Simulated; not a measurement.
# Ge2W3: from a guess to a relaxed structure, part 2 of 2

The task: take a trial cell of Ge2W3 to zero force and stress.

DFT PBE, scalar-relativistic, plane waves, PAW.

### 4 Final relaxation

The end of the coarse run is made exact in the group found at a tolerance of 0.06 Å and reduced to its primitive cell.

input.yaml

```yaml
crystal:
  lattice:
    - [4.6121056056, 0.0, 0.0]
    - [0.0, 4.6121056056, 0.0]
    - [0.0, 0.0, 4.6121056056]
  atoms:
    - { symbol: Ge, position: [0.5, 0.5, 0.5] }
    - { symbol: Ge, position: [0.0, 0.0, 0.0] }
    - { symbol: W, position: [0.0, 0.5, 0.5] }
    - { symbol: W, position: [0.5, 0.0, 0.5] }
    - { symbol: W, position: [0.5, 0.5, 0.0] }
basis:
  ecutwfc: 420
kpoints:
  mp_grid: { grid: [8, 8, 8] }
hamiltonian:
  xc: pbe
scf:
  occupations: { method: gaussian, width: 0.1 }
output:
  forces: true
  stress: true
  eigenvalues: true
  write_density: true
  write_potential: true
  elf: true
  volumetric_format: npy
relax:
  adjacent_minimum: "off"
  f_tol: 0.01
  max_steps: 80
  cell: { stress_tol: 0.05 }
```

On the command line:

```
$ dft run input.yaml --threads 1 --pin off --max-ram 2560MiB --backend cpu --events-out ev --progress --plain --runs-dir out
```

The program printed, shortened:

```text
Warning: RAYON_NUM_THREADS=1 ignored (pool sized by the plan → 1); use --threads N
[...]
Pseudopotentials: kind: paw
Pseudopotential: Ge, paw, valence charge 14, recommended cutoff 420 eV (normal), Ge.paw
Pseudopotential: W, paw, valence charge 14, recommended cutoff 420 eV (normal), W.paw
Functional definition: PBE
[...]
Crystal: 5 atoms, lattice volume = 98.106 Å³
Basis set: ecut = 420 eV, 1935 PW (Γ), exchange–correlation on 64×64×64 points (8 copies of the dense FFT grid, shifted against one another)
Bands: 42, of which v1, the nominal top of the filled ones, is band 35 counted from 1 (34 counted from 0)
Symmetry: 48 space group operations
Space group: Pm-3m (ITA 221), of the structure as read, at distance tolerance 4.6e-5 Å
k-points: 35 of 512
[...]
SCF iter   1: F=—  HF=-39735.135252 eV  |F-HF|=—  |Δ(HF+E_count)|=         —  Δρ=9.46e-3  dr2=7.46e-2  ethr=1.77e-3  ⟨swp⟩=5.6  Hψ=5745  notcnv=0
[...]
--- Stress (GPa, compression-positive) ---
        0.026449       0.000000      -0.000000
        0.000000       0.026449      -0.000000
       -0.000000      -0.000000       0.026449
  P = ⅓ Tr σ = 0.0264 GPa (0.264 kbar)
--- Band table (eV; the first three rows and the last of 35) ---
[...]
--- Relaxed structure (2 steps of the walk, 2 accepted, 1 SCFs on fresh bases) ---
  F+E_penalty+E_count = -39735.11630076 eV   max|allowed force component| = 5.233e-30 eV/Å   (the final SCF, on the basis selected at the relaxed cell)
  cell:  # Å, volume = 98.0407 Å³
    - [4.611074897517948, 7.993361585591555e-36, -2.0061770254033702e-36]
    - [7.993361585591555e-36, 4.611074897517948, 0.0]
    - [0.0, 0.0, 4.611074897517948]
  atoms:
    - { symbol: Ge, position: [0.5, 0.5, 0.5] }
    - { symbol: Ge, position: [7.068436729467237e-38, -1.0534689356417515e-38, 3.39828688916694e-40] }
    - { symbol: W, position: [-2.10693787128352e-38, 0.5, 0.5] }
    - { symbol: W, position: [0.5, -3.7381155780837883e-39, 0.5] }
    - { symbol: W, position: [0.5, 0.5, -1.3593147556667372e-39] }
```

It took 62 s on 1 thread of Intel Xeon at 2.50GHz (Skylake/Cascade Lake), shared host; peak memory 0.46 GiB.

Relaxation path:

| step | E - E(step 1) (eV/cell) | largest force component (eV/Å) | pressure (GPa) | volume (Å³) |
| --- | --- | --- | --- | --- |
| 1 | 0.0000 | 0.0000 | -0.07 | 98.11 |
| 2 | 0.0000 | 0.0000 | 0.03 | 98.04 |
| 3 | 0.0000 | 0.0000 | 0.03 | 98.04 |

Step 1 is the start. Step 3 repeats the geometry before it on a plane-wave basis chosen anew for that cell, so its energy need not be comparable with the rows above.

|  | before | after | change |
| --- | --- | --- | --- |
| a (Å) | 4.612 | 4.611 | 0.0 % |
| b (Å) | 4.612 | 4.611 | 0.0 % |
| c (Å) | 4.612 | 4.611 | 0.0 % |
| volume (Å³/atom) | 19.62 | 19.61 | -0.1 % |
| shortest distance (Å) | 2.306 | 2.306 | 0.0 % |
| space group (0.01 Å) | Pm-3m | Pm-3m | same |

Forces and stress were held to the start's 48 operations: a distortion of lower symmetry was not tested.

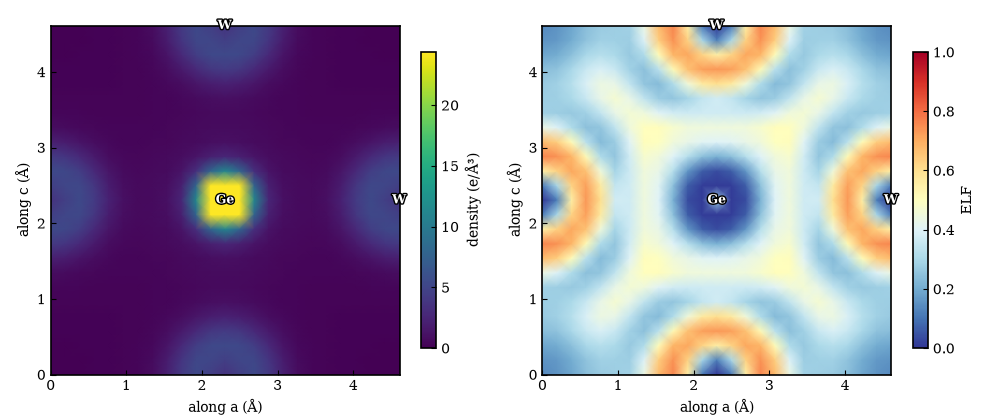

Density (left) and ELF (right) in a lattice plane of the grid's cell (edges 4.61 and 4.61 Å, at 0.500 of the third edge), which holds Ge and W. Only atoms in the plane are labelled; the density scale stops at 24.38 e/Å³. Both are smooth fields of the valence electrons: close to the nuclei they are not physical.

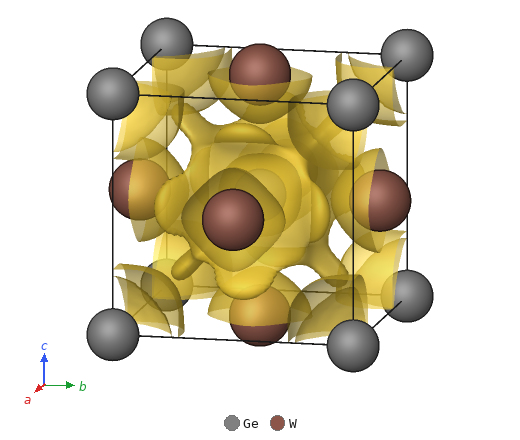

Surface of ELF = 0.40, drawn in one cell.

Outside the cores ELF peaks at 0.52 beside Ge, off the lines to its neighbours, 1.2 Å from Ge; 0.46 on the W–W line, 1.7 Å from W.

### 5 Changed: ecutwfc 300 eV, occupations.method methfessel_paxton

input.yaml

```yaml
crystal:
  lattice:
    - [4.6110748975, 0.0, 0.0]
    - [0.0, 4.6110748975, 0.0]
    - [0.0, 0.0, 4.6110748975]
  atoms:
    - { symbol: Ge, position: [0.5, 0.5, 0.5] }
    - { symbol: Ge, position: [0.0, 0.0, 0.0] }
    - { symbol: W, position: [0.0, 0.5, 0.5] }
    - { symbol: W, position: [0.5, 0.0, 0.5] }
    - { symbol: W, position: [0.5, 0.5, 0.0] }
basis:
  ecutwfc: "300 eV"
kpoints:
  mp_grid: { grid: [8, 8, 8] }
hamiltonian:
  xc: pbe
scf:
  occupations: { method: methfessel_paxton, width: 0.1 }
output:
  forces: true
  eigenvalues: true
  stress: true
```

On the command line:

```
$ dft run input.yaml --threads 1 --pin off --max-ram 2560MiB --backend cpu --events-out ev --progress --plain --runs-dir out
```

The program printed, shortened:

```text
Warning: basis.ecutwfc = 300 eV is below the records' recommended 420 eV, and the density's cutoff is lower with it unless basis.ecutrho_ratio is high enough to keep the records' density cutoff: compare with a run at a higher cutoff
Warning: RAYON_NUM_THREADS=1 ignored (pool sized by the plan → 1); use --threads N
[...]
[... 4 set-up lines as earlier in the session ...]
[...]
Crystal: 5 atoms, lattice volume = 98.041 Å³
Basis set: ecut = 300 eV, 1189 PW (Γ), exchange–correlation on 54×54×54 points (8 copies of the dense FFT grid, shifted against one another)
Bands: 42, of which v1, the nominal top of the filled ones, is band 35 counted from 1 (34 counted from 0)
[... 2 set-up lines as earlier in the session ...]
k-points: 35 of 512
[...]
SCF iter   7: F=-39734.722351 eV  HF=-39734.722351 eV  |F-HF|=6.05e-9  |Δ(HF+E_count)|=   9.36e-8  S|Δr|=    0.00e0  Δρ=1.01e-5  dr2=8.51e-8  ethr=1.43e-10  ⟨swp⟩=6.6  Hψ=5797  notcnv=0
[...]
SCF converged after 7 iterations
Stability not checked: this state was not tested for a lower state beside it, because cold or Methfessel-Paxton smearing, or corrected tetrahedra, fill the levels in a way that the test cannot read (fill_not_monotonic; see scf.lower_state_search)
Free energy (F): -39734.722351 eV
[...]
E sigma→0 (E₀):  -39734.722394 eV
Entropy (-TS):   0.000171 eV (0.034 meV/atom)
Fermi energy:    14.576213 eV
[...]
--- Forces (eV/Å), atoms counted from 1 ---
  atom   1  Ge     0.00000000    -0.00000000     0.00000000
  atom   2  Ge    -0.00000000    -0.00000000    -0.00000000
  atom   3  W      0.00000000     0.00000000     0.00000000
  atom   4  W     -0.00000000    -0.00000000    -0.00000000
  atom   5  W      0.00000000    -0.00000000     0.00000000
[...]
--- Stress (GPa, compression-positive) ---
        0.073396       0.000000      -0.000000
       -0.000000       0.073396       0.000000
        0.000000       0.000000       0.073396
  P = ⅓ Tr σ = 0.0734 GPa (0.734 kbar)
--- Band table (eV; the first three rows and the last of 35) ---
[...]
```

It took 11 s on 1 thread of Intel Xeon at 2.50GHz (Skylake/Cascade Lake), shared host; peak memory 0.38 GiB.

```tsv
run	ending	energy change	pressure (GPa)	gap (eV)	force (eV/Å)	cycles	time
step 4	converged	0	0.0	0.00	0.00	-	62 s
variant	converged	+76.3 meV/atom (σ→0)	0.1	0.00	0.00	7	11 s
```

Changing the cutoff and smearing moves the energy by +76.3 meV/atom (σ→0 values). More than one kind of setting changed, and this run alone doesn't tell their shares apart. The log warns that the cutoff is under what these potentials recommend, so the shift holds truncation error. The variant is not converged in its settings.

### 6 Summary of results

The summary covers parts 1 to 2. Changes of volume or cell count from the first structure of part 1.

| quantity | value |
| --- | --- |
| symmetry at the end (tolerance 0.05 Å) | space group Pm-3m (No. 221) |
| conventional cell | a = 4.611 Å, b = 4.611 Å, c = 4.611 Å, α = 90.00°, β = 90.00°, γ = 90.00° |
| volume | 19.61 Å³/atom |
| energy over the elements | +1.87 eV/atom |
| gap on the mesh | none (metal) |

In words: The space group Pm-3m (No. 221) is kept, and the volume per atom grows by 7.5 % from the first guess. The formation energy is positive, so the separate elements lie lower. No finished test with a distortion of lower symmetry is shown, so the end may be a saddle point. Spin-orbit coupling is left out for W.
